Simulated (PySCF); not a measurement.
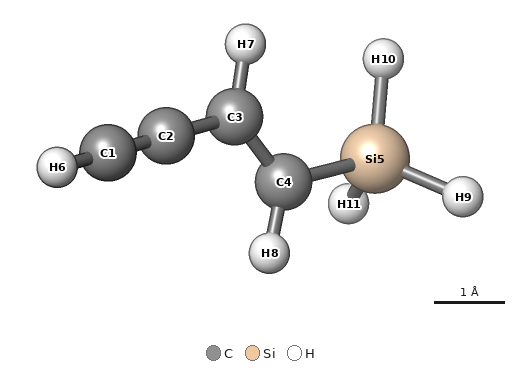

**Figure 1.** The structure as given in the input (ball-and-stick view, seen at a tilt; atoms are numbered from 1 in the order of the input). Bond lengths as drawn: C–C 1.20 to 1.41 Å, C–H 1.05 to 1.08 Å, C–Si 1.88 Å and H–Si 1.46 to 1.47 Å.

**Run report: C4H6Si, NMR shielding calculation**

- system: C4H6Si
- method: GIAO WP04/cc-pVDZ NMR shielding, non-relativistic, gas phase (PySCF 2.14.0)

The run did not end well. The geometry comes from this level: GFN2-xTB.

**Input**
```
{"job": {"xc": "WP04", "basis": "cc-pVDZ", "scf": {"diis": false, "max_cycle": 87}, "kind": "nmr", "pop": false}, "charge": 0, "multiplicity": 1}
C      3.179176     0.120599    -0.090742
C      2.013391    -0.056044     0.142517
C      0.644516    -0.257489     0.407431
C     -0.335610     0.229164    -0.358943
Si    -2.165984    -0.021600    -0.033552
H      4.197702     0.272615    -0.291319
H      0.423399    -0.844870     1.290858
H     -0.048768     0.809375    -1.229186
H     -2.802622     1.287464     0.137078
H     -2.336779    -0.823458     1.179576
H     -2.762996    -0.713085    -1.179681
```

The first line tells a small driver script what to run in PySCF; the rest is the geometry in Å.

Run as:
```bash
OMP_NUM_THREADS=1 python <driver script> task.json out
```

**Output**
```
final grid: 88992 points
cycle   1  E = -452.5588992244  dE =  4.314e-01  |g| = 4.578e-01  |ddm| = 7.804e+00
cycle   2  E = -452.5553190318  dE =  3.580e-03  |g| = 4.733e-01  |ddm| = 2.284e+00
cycle   3  E = -452.5104593809  dE =  4.486e-02  |g| = 6.260e-01  |ddm| = 2.207e+00
cycle   4  E = -452.2463288756  dE =  2.641e-01  |g| = 1.092e+00  |ddm| = 2.881e+00
cycle   5  E = -451.0645779490  dE =  1.182e+00  |g| = 2.196e+00  |ddm| = 5.352e+00
cycle   6  E = -441.3107799087  dE =  9.754e+00  |g| = 5.063e+00  |ddm| = 1.184e+01
cycle   7  E = -414.6209281435  dE =  2.669e+01  |g| = 8.055e+00  |ddm| = 2.888e+01
cycle   8  E = -362.6105361225  dE =  5.201e+01  |g| = 9.840e+00  |ddm| = 5.554e+01
cycle   9  E = -363.5250129006  dE = -9.145e-01  |g| = 8.176e+00  |ddm| = 6.111e+01
cycle  10  E = -199.2240506448  dE =  1.643e+02  |g| = 1.179e+01  |ddm| = 1.216e+02
[... 67 cycles left out ...]
cycle  78  E = -216.9183997554  dE =  6.859e+01  |g| = 1.301e+01  |ddm| = 1.228e+02
cycle  79  E = -285.5118450416  dE = -6.859e+01  |g| = 7.376e+00  |ddm| = 1.228e+02
cycle  80  E = -216.9183997554  dE =  6.859e+01  |g| = 1.301e+01  |ddm| = 1.228e+02
cycle  81  E = -285.5118450416  dE = -6.859e+01  |g| = 7.376e+00  |ddm| = 1.228e+02
cycle  82  E = -216.9183997554  dE =  6.859e+01  |g| = 1.301e+01  |ddm| = 1.228e+02
cycle  83  E = -285.5118450416  dE = -6.859e+01  |g| = 7.376e+00  |ddm| = 1.228e+02
cycle  84  E = -216.9183997554  dE =  6.859e+01  |g| = 1.301e+01  |ddm| = 1.228e+02
cycle  85  E = -285.5118450416  dE = -6.859e+01  |g| = 7.376e+00  |ddm| = 1.228e+02
cycle  86  E = -216.9183997554  dE =  6.859e+01  |g| = 1.301e+01  |ddm| = 1.228e+02
cycle  87  E = -285.5118450416  dE = -6.859e+01  |g| = 7.376e+00  |ddm| = 1.228e+02
SCF not converged, last energy = -285.5118450416
```

**What the run reported**

| quantity | value |
| --- | --- |
| outcome | not converged |
| total energy | −285.511845 hartree |
| HOMO | −99.38 eV |
| LUMO | −82.72 eV |
| dipole moment | 380.27 D |
| hardware | 1 CPU thread, shared host |
| wall time | 24 s |
| peak memory | 0.55 GiB |

**What went wrong**

Some settings of this run were drawn to be unusual or wrong. The run did not converge. At least one of its steps failed, so the values that rest on that step are not results.

Hardware used: one thread of Arm Neoverse V2. The machine was shared with other jobs.
